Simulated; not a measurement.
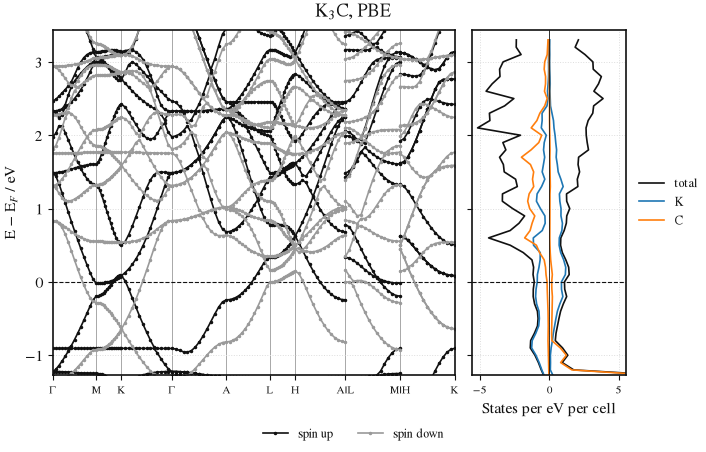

What does this figure show?

Band structure and density of states of K₃C, space group P6/mmm (No. 191), 4 atoms in the cell. Level of theory: DFT PBE, scalar-relativistic, plane waves, PAW, spin-polarised, 6×6×10 k mesh, Gaussian smearing of 0.1 eV. Energies are counted from the Fermi level. The partial curves are projected on Löwdin-orthogonalised atomic shells; they sum to less than the total at higher energies, where shells without a projector contribute. Spin-down states are drawn negative.

A metal: bands cross the Fermi level along this path. The density of states at the Fermi level is about 2.4 per eV and cell (mean within 0.25 eV), or 0.6 per atom. By projected weight, the states within 0.3 eV of the Fermi level are K (85 %) and C (15 %). At the Fermi level spin up gives about 1.3 and spin down about 1.1 states per eV, a polarisation (up − down)/(up + down) of about 0.1.

The structure is an invented one, so it need not be a known or stable phase.

Cost: the run behind this (4 atoms in its input, 2 SCF iterations) took 94 s on one thread of Arm Neoverse V2, with a peak memory of 1 GiB. The host was shared with other jobs. The program was a development build.
